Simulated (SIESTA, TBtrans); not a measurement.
# 13 atomic layers of Ge(001), Ge-terminated, between Pt(100) leads (relaxed at zero bias, lead layers held): electron transport

A study of how the conductance of 13 atomic layers of Ge(001), Ge-terminated, between Pt(100) leads (relaxed at zero bias, lead layers held) changes with the level of theory. The current runs along the third cell vector; the first and last atoms are layers of the leads.

Main program and level: SIESTA 5.4.2 and TBtrans 5.4.2; PBE, numerical atomic orbitals (DZP), PseudoDojo norm-conserving files converted to PSML; other levels are named step by step, in the first sound run; inputs show where later runs differ.

## 1. The starting structure

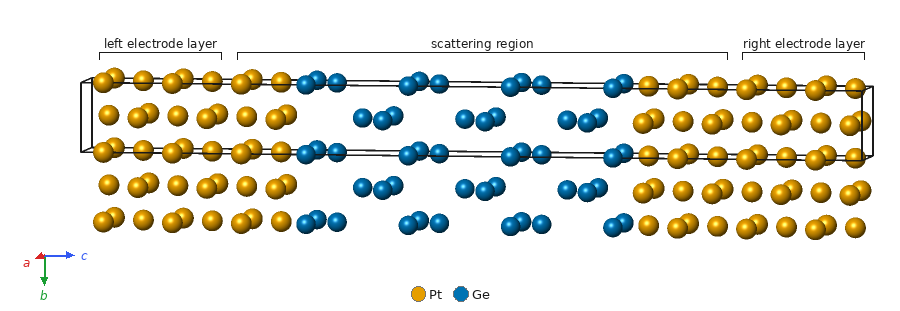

Start, viewed from the side, with the c axis across the page; platinum orange, germanium blue. 1×2×1 cells are drawn. Some periodic images of atoms are drawn too.

The cell holds 39 atoms: 26 Pt and 13 Ge. Cell: a = 3.970 Å, b = 3.970 Å, c = 44.974 Å, α = 90.0°, β = 90.0°, γ = 90.0°. Regions: left electrode layer, 8 atoms (8 Pt); scattering region, 23 atoms (10 Pt and 13 Ge); right electrode layer, 8 atoms (8 Pt). The structure's axis is c.

## 2. Relaxing the channel

Contact distances set the coupling to the leads, so they are relaxed before any transport step; the lead layers are held so that they stay copies of the electrode cell.

The input, RELAX.fdf:

```
SystemLabel RELAX
NumberOfAtoms 39
NumberOfSpecies 2
%block ChemicalSpeciesLabel
  1 78 Pt
  2 32 Ge
%endblock ChemicalSpeciesLabel
LatticeConstant 1.0 Ang
%block LatticeVectors
  3.970000 0.000000 0.000000
  0.000000 3.970000 0.000000
  0.000000 0.000000 44.974065
%endblock LatticeVectors
AtomicCoordinatesFormat Ang
%block AtomicCoordinatesAndAtomicSpecies
  0.000000 0.000000 0.992500 1
  1.985000 1.985000 0.992500 1
  1.985000 0.000000 2.977500 1
  0.000000 1.985000 2.977500 1
  0.000000 0.000000 4.962500 1
  1.985000 1.985000 4.962500 1
  1.985000 0.000000 6.947500 1
  0.000000 1.985000 6.947500 1
  0.000000 0.000000 8.932500 1
  1.985000 1.985000 8.932500 1
  1.985000 0.000000 10.917500 1
  0.000000 1.985000 10.917500 1
  0.000000 0.000000 12.658010 2
  1.985000 0.000000 14.130764 2
  1.985000 1.985000 15.603517 2
  0.000000 1.985000 17.076271 2
  0.000000 0.000000 18.549025 2
  1.985000 0.000000 20.021779 2
  1.985000 1.985000 21.494532 2
  0.000000 1.985000 22.967286 2
  0.000000 0.000000 24.440040 2
  1.985000 0.000000 25.912794 2
  1.985000 1.985000 27.385547 2
  0.000000 1.985000 28.858301 2
  0.000000 0.000000 30.331055 2
  1.985000 0.000000 32.071565 1
  0.000000 1.985000 32.071565 1
  0.000000 0.000000 34.056565 1
  1.985000 1.985000 34.056565 1
  1.985000 0.000000 36.041565 1
  0.000000 1.985000 36.041565 1
  0.000000 0.000000 38.026565 1
  1.985000 1.985000 38.026565 1
  1.985000 0.000000 40.011565 1
  0.000000 1.985000 40.011565 1
  0.000000 0.000000 41.996565 1
  1.985000 1.985000 41.996565 1
  1.985000 0.000000 43.981565 1
  0.000000 1.985000 43.981565 1
%endblock AtomicCoordinatesAndAtomicSpecies
XC.Functional GGA
XC.Authors PBE
PAO.BasisSize DZP
PAO.EnergyShift 0.01 Ry
PAO.SplitNorm 0.15
Mesh.Cutoff 200 Ry
ElectronicTemperature 1200 K
Spin non-polarized
MaxSCFIterations 100
SCF.MustConverge false
SCF.DM.Tolerance 0.001
SCF.H.Tolerance 0.01 eV
SCF.Mixer.Method Pulay
SCF.Mixer.Weight 0.1
SCF.Mixer.History 8
WriteMullikenPop 1
%block kgrid.MonkhorstPack
  4 0 0 0.0
  0 4 0 0.0
  0 0 1 0.0
%endblock kgrid.MonkhorstPack
Diag.ParallelOverK true
MD.TypeOfRun Broyden
MD.Steps 14
MD.MaxForceTol 0.1 eV/Ang
MD.MaxDispl 0.15 Ang
Geometry.Must.Converge false
WriteForces true
WriteMDXmol true
%block Geometry.Constraints
  atom [1 -- 8]
  atom [32 -- 39]
%endblock Geometry.Constraints
```

Started as:

```sh
$ OMP_NUM_THREADS=1 mpirun -n 4 siesta RELAX.fdf > relax.out
```

Output:

```text
[set-up: chosen lines alone; mixer, timer, moment and ruler lines and repeats of a warning are left out throughout]
                           *  WELCOME TO SIESTA  *
reinit: Reading from file RELAX.fdf
reinit: System Label: RELAX
Semicore shell(s) with  8 electrons included in the valence for Pt
Semicore shell(s) with 10 electrons included in the valence for Ge
%block PAO.Basis                 # Define Basis set
# WARNING: This information might be incomplete!
Pt                    5                    # Species label, number of l-shells
 n=5   0   1                         # n, l, Nzeta
   2.496
   1.000
 n=6   0   2                         # n, l, Nzeta
   6.393      4.658
   1.000      1.000
 n=5   1   1                         # n, l, Nzeta
   2.949
   1.000
 n=6   1   1                         # n, l, Nzeta
   6.393
   1.000
 n=5   2   2                         # n, l, Nzeta
   4.859      3.270
   1.000      1.000
Ge                    4                    # Species label, number of l-shells
 n=4   0   2                         # n, l, Nzeta
   5.264      3.748
   1.000      1.000
 n=4   1   2                         # n, l, Nzeta
   6.996      5.083
   1.000      1.000
 n=3   2   1                         # n, l, Nzeta
   2.782
   1.000
 n=4   2   1                         # n, l, Nzeta
   6.996
   1.000
%endblock PAO.Basis
siesta: System type = bulk
initatomlists: Number of atoms, orbitals, and projectors:     39   728  1066
redata: Spin configuration                          = none
redata: Mesh Cutoff                                 =   200.0000 Ry
redata: Max. number of SCF Iter                     =      100
Total number of electrons:   650.000000
siesta: k-grid: Number of k-points = 11
  [ 1 -- 8 ]
  [ 32 -- 39 ]
                        Begin Broyden opt. move =      0
Attempting to read DM from file... Failed...
InitMesh: MESH = 36 x 36 x 384 = 497664
InitMesh: Mesh cutoff (required, used) =   200.000   201.484 Ry
[...]
iscf     Eharris(eV)        E_KS(eV)     FreeEng(eV)     dDmax    Ef(eV) dHmax(eV)
   scf:    1   -99273.393691  -115728.249865  -115729.784017  0.996264 -0.069422644.766140
   scf:    2  4091352.398687  1216866.457892  1216866.152067101.137179-12.042450**********
   scf:    3  -113228.515946  -112928.757260  -112929.295880101.526487 -1.393799451.331685
   scf:    4  -110283.261252  -118182.877650  -118183.832727  3.914728 -2.508236563.054554
   scf:    5  -124800.377431  -122067.088728  -122068.329392  0.153672 -2.358171320.663650
   scf:    6  -121040.356218  -123465.314442  -123466.658276  0.453095 -1.668272181.472404
   scf:    7  -123607.839435  -123548.233168  -123549.591562  0.046929 -1.696460164.820869
   scf:    8  -123078.318867  -123790.839666  -123792.289765  0.303229 -2.024622 90.614036
   scf:    9  -121768.796417  -123388.511754  -123389.843780  0.338768 -1.851451195.149902
   scf:   10  -124072.729904  -123855.267610  -123856.706815  0.170564 -2.068615 76.077592
   scf:   11  -123964.416689  -123930.619784  -123932.126381  0.152995 -2.455954 26.718479
   scf:   12  -123887.257207  -123931.840865  -123933.410274  0.146444 -2.684587 26.529465
[... 108 or more further cycles, with the geometry moves between them ...]
   scf:    7  -123945.776809  -123940.263426  -123941.802757  0.025368 -2.808045 16.905188
   scf:    8  -123945.816878  -123944.377920  -123945.913438  0.026357 -2.804095  8.218112
   scf:    9  -123944.735866  -123945.473678  -123947.007837  0.012480 -2.803619  2.414438
   scf:   10  -123945.420486  -123945.514878  -123947.049417  0.004093 -2.805037  1.658041
   scf:   11  -123945.385994  -123945.506736  -123947.041088  0.003651 -2.804823  1.803924
   scf:   12  -123945.568128  -123945.556369  -123947.090409  0.002597 -2.806261  0.273074
   scf:   13  -123945.557778  -123945.557500  -123947.091713  0.000376 -2.806158  0.070039
   scf:   14  -123945.557371  -123945.557448  -123947.091658  0.000161 -2.806060  0.091322
   scf:   15  -123945.557628  -123945.557563  -123947.091787  0.000309 -2.805894  0.043518
   scf:   16  -123945.557538  -123945.557575  -123947.091820  0.000413 -2.805704  0.021326
   scf:   17  -123945.557628  -123945.557610  -123947.091819  0.000353 -2.805628  0.020194
   scf:   18  -123945.557553  -123945.557588  -123947.091830  0.000130 -2.805655  0.004936
SCF Convergence by DM+H criterion
max |DM_out - DM_in|         :     0.0001304266
max |H_out - H_in|      (eV) :     0.0049355065
SCF cycle converged after 18 iterations
[...]
siesta: E_KS(eV) =          -123945.5576
[...]
Max    0.092173    constrained
[...]
outcoor: Relaxed atomic coordinates (Ang):
[...]
siesta: Final energy (eV):
siesta:  Band Struct. =  -19508.660184
siesta:       Kinetic =   50099.640835
siesta:       Hartree =  220221.601574
siesta:         Edftu =       0.000000
siesta:       Eso     =       0.000000
siesta:    Ext. field =       0.000000
siesta:         Exch. =  -23103.022270
siesta:         Corr. =   -1427.102931
siesta:     Bulk bias =       0.000000
siesta:   Exch.-corr. =  -24530.125201
siesta:  Ion-electron = -492848.235891
siesta:       Ion-ion =  123111.561094
siesta:       Ekinion =       0.000000
siesta: D3 dispersion =       0.000000
siesta:         Total = -123945.557588
siesta:         Fermi =      -2.805655
[...]
WARNING: BASIS_ENTHALPY and BASIS_HARRIS_ENTHALPY files are deprecated. They will be removed in future releases.
[...]
Job completed
Job completed
```

Wall time 15 min (4 MPI ranks of Arm Neoverse V1, shared host); peak memory 1.4 GiB.

Relaxation path:

| step | energy less that of the first step (eV) |
| --- | --- |
| 1 | 0.0000 |
| 2 | -0.1788 |
| 3 | -0.3708 |
| 4 | -0.3833 |
| 5 | -0.3998 |

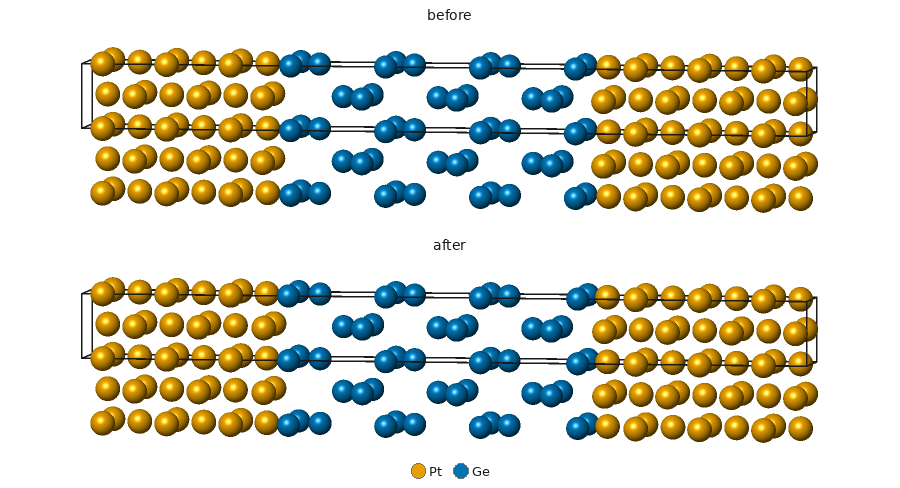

The structure before and after the relaxation, drawn at the same scale.

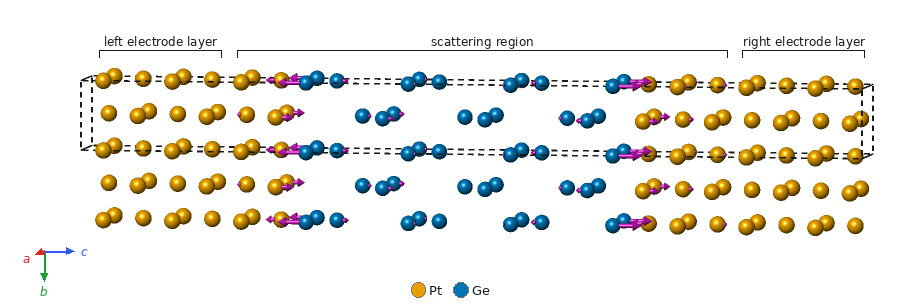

Displacements in the relaxation, exaggerated; the longest in the cell stands for 0.14 Å. 1×2×1 cells are drawn. Some periodic images of atoms are drawn too.

The atoms that moved most (Å):

| atom | dx | dy | dz | length |
| --- | --- | --- | --- | --- |
| Ge25 | 0.000 | 0.000 | 0.136 | 0.136 |
| Ge13 | 0.000 | 0.000 | -0.136 | 0.136 |
| Pt12 | 0.000 | 0.000 | 0.071 | 0.071 |
| Pt26 | 0.000 | 0.000 | -0.070 | 0.070 |
| Pt27 | 0.000 | 0.000 | 0.059 | 0.059 |
| Pt11 | 0.000 | 0.000 | -0.056 | 0.056 |
| Ge14 | 0.000 | 0.000 | 0.034 | 0.034 |
| Ge24 | 0.000 | 0.000 | -0.034 | 0.034 |

Final coordinates:

```xyz
39
Lattice="3.9700 0.0000 0.0000 0.0000 3.9700 0.0000 0.0000 0.0000 44.9741" Properties=species:S:1:pos:R:3 pbc="T T T"
Pt    0.0000    0.0000    0.9925
Pt    1.9850    1.9850    0.9925
Pt    1.9850    0.0000    2.9775
Pt    0.0000    1.9850    2.9775
Pt    0.0000    0.0000    4.9625
Pt    1.9850    1.9850    4.9625
Pt    1.9850    0.0000    6.9475
Pt    0.0000    1.9850    6.9475
Pt    0.0000    0.0000    8.9289
Pt    1.9850    1.9850    8.9128
Pt    1.9850    0.0000   10.8616
Pt    0.0000    1.9850   10.9885
Ge    0.0000    0.0000   12.5217
Ge    1.9850    0.0000   14.1648
Ge    1.9850    1.9850   15.6213
Ge    0.0000    1.9850   17.1063
Ge    0.0000    0.0000   18.5597
Ge    1.9850    0.0000   20.0284
Ge    1.9850    1.9850   21.4944
Ge    0.0000    1.9850   22.9605
Ge    0.0000    0.0000   24.4292
Ge    1.9850    0.0000   25.8828
Ge    1.9850    1.9850   27.3676
Ge    0.0000    1.9850   28.8248
Ge    0.0000    0.0000   30.4675
Pt    1.9850    0.0000   32.0017
Pt    0.0000    1.9850   32.1310
Pt    0.0000    0.0000   34.0649
Pt    1.9850    1.9850   34.0829
Pt    1.9850    0.0000   36.0607
Pt    0.0000    1.9850   36.0392
Pt    0.0000    0.0000   38.0266
Pt    1.9850    1.9850   38.0266
Pt    1.9850    0.0000   40.0116
Pt    0.0000    1.9850   40.0116
Pt    0.0000    0.0000   41.9966
Pt    1.9850    1.9850   41.9966
Pt    1.9850    0.0000   43.9816
Pt    0.0000    1.9850   43.9816
```

This step gave:

```
free energy                            : -123947.0918 eV
Fermi energy                           : -2.806 eV
orbitals                               : 728
largest force component on a free atom : 0.09217 eV/Å
geometry steps                         : 6
```

The path lists 5 of the run's 6 geometries; the energy of the last one is missing from the table. From the first geometry to the last the energy changes by -0.411 eV.

## 3. The electrode

This step: PBE, numerical atomic orbitals (DZP), PseudoDojo norm-conserving files converted to PSML; periodic bulk run (SIESTA 5.4.2).

System of this step: principal layer of the lead. The cell holds 8 atoms: 8 Pt. Cell: a = 3.970 Å, b = 3.970 Å, c = 7.940 Å, α = 90.0°, β = 90.0°, γ = 90.0°. The structure's axis is c.

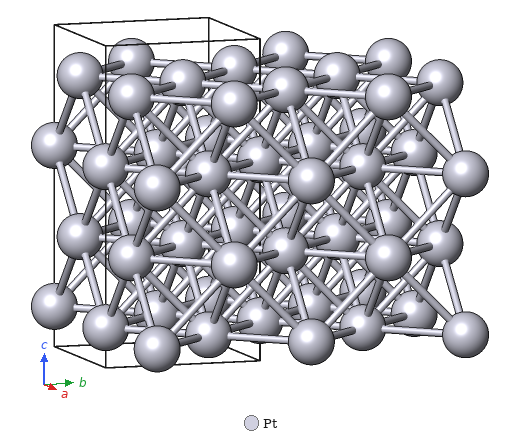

The cell of this step (platinum light grey). 2×2×1 cells are drawn. Some periodic images of atoms are drawn too.

The half-infinite leads enter through self-energies, which come from the Hamiltonian of one bulk principal layer. This run also gives the lead's Fermi level, to which the junction is matched.

The input, ELEC.fdf:

```
SystemLabel ELEC
NumberOfAtoms 8
NumberOfSpecies 2
%block ChemicalSpeciesLabel
  1 78 Pt
  2 32 Ge
%endblock ChemicalSpeciesLabel
LatticeConstant 1.0 Ang
%block LatticeVectors
  3.970000 0.000000 0.000000
  0.000000 3.970000 0.000000
  0.000000 0.000000 7.940000
%endblock LatticeVectors
AtomicCoordinatesFormat Ang
%block AtomicCoordinatesAndAtomicSpecies
  0.000000 0.000000 0.992500 1
  1.985000 1.985000 0.992500 1
  1.985000 0.000000 2.977500 1
  0.000000 1.985000 2.977500 1
  0.000000 0.000000 4.962500 1
  1.985000 1.985000 4.962500 1
  1.985000 0.000000 6.947500 1
  0.000000 1.985000 6.947500 1
%endblock AtomicCoordinatesAndAtomicSpecies
XC.Functional GGA
XC.Authors PBE
PAO.BasisSize DZP
PAO.EnergyShift 0.01 Ry
PAO.SplitNorm 0.15
Mesh.Cutoff 300 Ry
ElectronicTemperature 300 K
Spin non-polarized
MaxSCFIterations 200
SCF.MustConverge true
SCF.DM.Tolerance 0.0001
SCF.H.Tolerance 0.001 eV
SCF.Mixer.Method Pulay
SCF.Mixer.Weight 0.05
SCF.Mixer.History 10
WriteMullikenPop 1
%block kgrid.MonkhorstPack
  8 0 0 0.0
  0 8 0 0.0
  0 0 12 0.0
%endblock kgrid.MonkhorstPack
Diag.ParallelOverK true
TS.HS.Save true
TS.DE.Save true
```

Started as:

```sh
$ OMP_NUM_THREADS=1 mpirun -n 4 siesta ELEC.fdf > periodic.lead.out
```

Output:

```text
[set-up: chosen lines alone; mixer, timer, moment and ruler lines and repeats of a warning are left out throughout]
                           *  WELCOME TO SIESTA  *
reinit: Reading from file ELEC.fdf
reinit: System Label: ELEC
Semicore shell(s) with  8 electrons included in the valence for Pt
Semicore shell(s) with 10 electrons included in the valence for Ge
%block PAO.Basis                 # Define Basis set
# WARNING: This information might be incomplete!
Pt                    5                    # Species label, number of l-shells
 n=5   0   1                         # n, l, Nzeta
   2.496
   1.000
 n=6   0   2                         # n, l, Nzeta
   6.393      4.658
   1.000      1.000
 n=5   1   1                         # n, l, Nzeta
   2.949
   1.000
 n=6   1   1                         # n, l, Nzeta
   6.393
   1.000
 n=5   2   2                         # n, l, Nzeta
   4.859      3.270
   1.000      1.000
Ge                    4                    # Species label, number of l-shells
 n=4   0   2                         # n, l, Nzeta
   5.264      3.748
   1.000      1.000
 n=4   1   2                         # n, l, Nzeta
   6.996      5.083
   1.000      1.000
 n=3   2   1                         # n, l, Nzeta
   2.782
   1.000
 n=4   2   1                         # n, l, Nzeta
   6.996
   1.000
%endblock PAO.Basis
siesta: System type = bulk
initatomlists: Number of atoms, orbitals, and projectors:      8   152   256
redata: Spin configuration                          = none
redata: Mesh Cutoff                                 =   300.0000 Ry
redata: Max. number of SCF Iter                     =      200
Total number of electrons:   144.000000
siesta: k-grid: Number of k-points = 424
Attempting to read DM from file... Failed...
InitMesh: MESH = 48 x 48 x 90 = 207360
InitMesh: Mesh cutoff (required, used) =   300.000   355.096 Ry
[...]
iscf     Eharris(eV)        E_KS(eV)     FreeEng(eV)     dDmax    Ef(eV) dHmax(eV)
   scf:    1   -28371.127373   -28402.120645   -28402.149347  1.024533  0.466691  9.488851
   scf:    2   -28409.007988   -28405.614736   -28405.644278  0.077536  0.211273  8.510720
   scf:    3   -28426.274392   -28419.865586   -28419.902505  0.588561 -2.044163  0.101860
   scf:    4   -28419.871325   -28419.872344   -28419.909075  0.014690 -1.982768  0.155258
   scf:    5   -28419.874592   -28419.873744   -28419.911260  0.011533 -2.054573  0.011317
   scf:    6   -28419.873745   -28419.873745   -28419.911264  0.000118 -2.055221  0.009503
   scf:    7   -28419.873738   -28419.873744   -28419.911273  0.000676 -2.060501  0.000355
mix: Pulay -- inversion failed, > SVD [rank/size] 3 / 6
   scf:    8   -28419.873744   -28419.873744   -28419.911273  0.000019 -2.060435  0.000077
SCF Convergence by DM+H criterion
max |DM_out - DM_in|         :     0.0000192685
max |H_out - H_in|      (eV) :     0.0000774598
SCF cycle converged after 8 iterations
[...]
siesta: E_KS(eV) =           -28419.8737
[...]
Max    0.005025    constrained
[...]
siesta: Final energy (eV):
siesta:  Band Struct. =   -4672.665857
siesta:       Kinetic =    8100.713363
siesta:       Hartree =    4254.473955
siesta:         Edftu =       0.000000
siesta:       Eso     =       0.000000
siesta:    Ext. field =       0.000000
siesta:         Exch. =   -4855.865259
siesta:         Corr. =    -313.940213
siesta:     Bulk bias =       0.000000
siesta:   Exch.-corr. =   -5169.805471
siesta:  Ion-electron =  -17576.542011
siesta:       Ion-ion =  -18028.713579
siesta:       Ekinion =       0.000000
siesta: D3 dispersion =       0.000000
siesta:         Total =  -28419.873744
siesta:         Fermi =      -2.060435
[...]
WARNING: BASIS_ENTHALPY and BASIS_HARRIS_ENTHALPY files are deprecated. They will be removed in future releases.
[...]
Mulliken Atomic Populations:
Atom #   charge [q] valence [e]  Species
     1     0.000000   18.000000  Pt
     2    -0.000000   18.000000  Pt
     3     0.000000   18.000000  Pt
     4    -0.000000   18.000000  Pt
     5     0.000000   18.000000  Pt
     6    -0.000000   18.000000  Pt
     7     0.000000   18.000000  Pt
     8    -0.000000   18.000000  Pt
--------------------
 Total     0.000000
[...]
Job completed
Job completed
```

Wall time 25 s (4 MPI ranks); peak memory 0.79 GiB.

This step gave:

* free energy: -28419.9113 eV
* Fermi energy: -2.060 eV
* orbitals: 152
* largest coupling past the next principal layer: 0 eV

SIESTA lists orbital radii in bohr. The longest on the lead's atoms, 6.39 bohr, is 3.38 Å, so two such orbitals overlap up to 6.77 Å; the nearest atoms of layers two apart are 10.12 Å apart. The projectors of the pseudopotentials let the Hamiltonian reach a little farther than the overlap.

A principal layer may touch only the next one. The stored Hamiltonian has no element past the next layer.

(Continued in part 2 of 3.)

[Logs are printed without paths, hosts, clocks, repeated set-up lines and the standing remarks that a program may print on its own settings, such as how far it seeks lower states.]

[Hosts, paths, dates, database ids (printed as entryN), source tags and the programs' standing remarks are cut or masked in the printed files.]

[The hand estimate by Mott's formula is printed only where it lies within 25 % of the full integral.]
